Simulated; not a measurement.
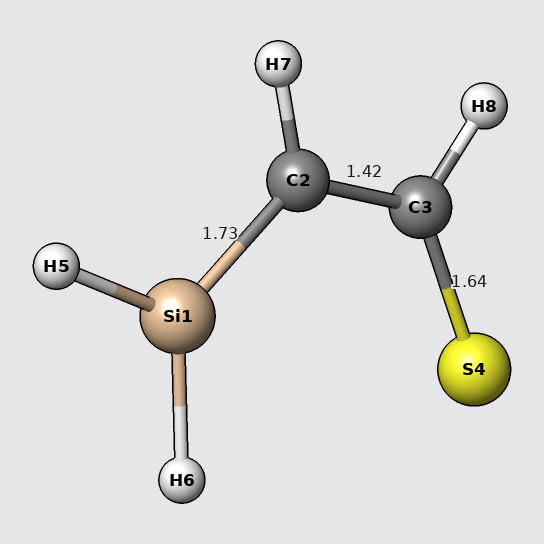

The numbers beside the sticks are distances in Å. Sticks don't show bond order. Computed geometry: PBE0-D4/def2-TZVP optimisation. No frequency run is at hand to confirm it as a minimum.

### Assign a bond order to each marked bond.

Si1–C2 double; C2–C3 single; C3–S4 double.

### Write the SMILES.

[SiH2]=CC=S

The PBE0-D4/def2-TZVP relaxation behind this (8 atoms in its input) took 27 s of wall time on 2 threads of Intel Xeon Platinum 8223CL. The host was shared with other jobs. The program was a development build.
